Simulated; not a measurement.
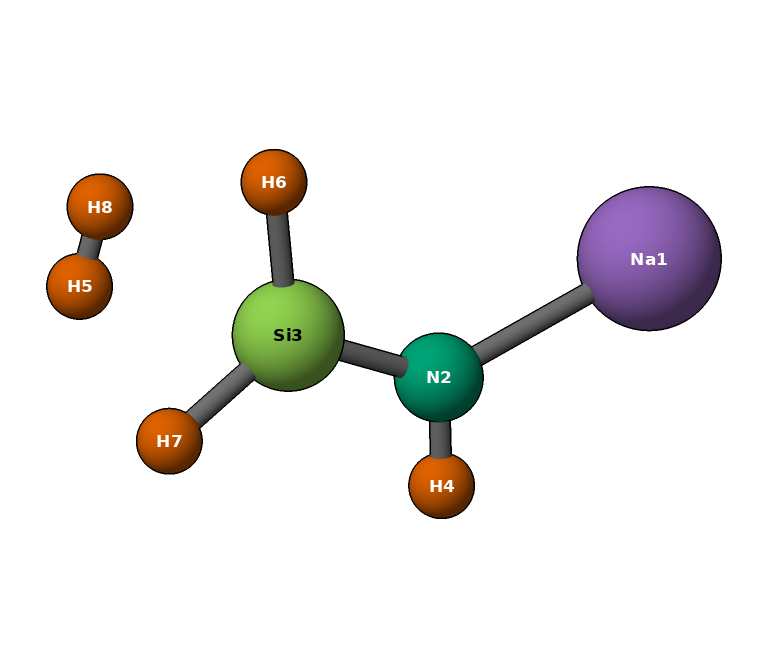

The questions are on Mulliken charges. The species has charge +1 and is a spin singlet. Computed geometry: PBE0-D4/def2-TZVP optimisation. No frequency run is at hand to confirm it as a minimum. Method: RKS PBE0-D4/def2-TZVP.

Question: Which atom carries the highest charge (most positive or least negative)?

Answer: Na1 (0.91 e).

Question: And the lowest?

Answer: N2 (−0.78 e).

List the Mulliken charges.

```tsv
atom	value (e)
Na1	0.91
N2	−0.78
Si3	0.36
H4	0.26
H5	0.06
H6	0.07
H7	0.08
H8	0.04
```

Mulliken values depend strongly on the basis set and can even reverse the polarity of a bond.

The PBE0-D4/def2-TZVP run behind this (8 atoms in its input) took 34 s on 2 threads of AMD EPYC 9R45. The host was shared, and the program was a development build.
